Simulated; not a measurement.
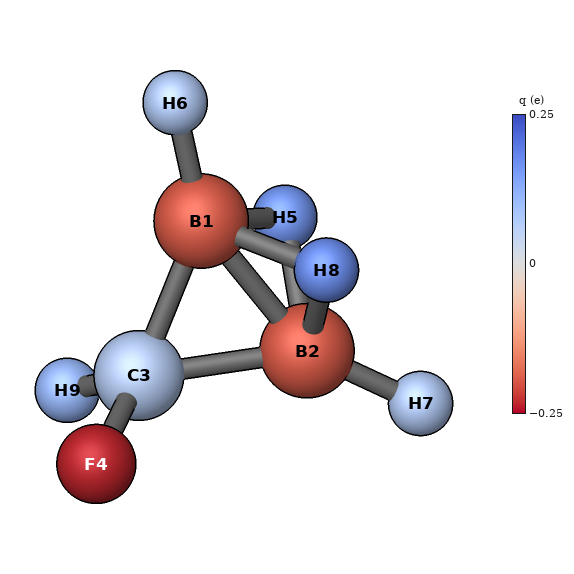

Atoms are coloured by their Mulliken charges. The computed structure is the end point of a PBE0-D4/def2-TZVP optimisation. No frequency run is at hand to confirm it as a minimum. Properties computed with RKS PBE0-D4/def2-TZVP.

List the Mulliken charges.

```json
{"atom": "B1", "value (e)": "−0.19"}
{"atom": "B2", "value (e)": "−0.19"}
{"atom": "C3", "value (e)": "0.06"}
{"atom": "F4", "value (e)": "−0.23"}
{"atom": "H5", "value (e)": "0.15"}
{"atom": "H6", "value (e)": "0.07"}
{"atom": "H7", "value (e)": "0.07"}
{"atom": "H8", "value (e)": "0.16"}
{"atom": "H9", "value (e)": "0.10"}
```

Mulliken values depend strongly on the basis set and can even reverse the polarity of a bond.

Run time: the PBE0-D4/def2-TZVP run behind this (9 atoms in its input) took 15 s on 2 threads of Arm Neoverse V2. The host was shared with other jobs. The program was a development build.
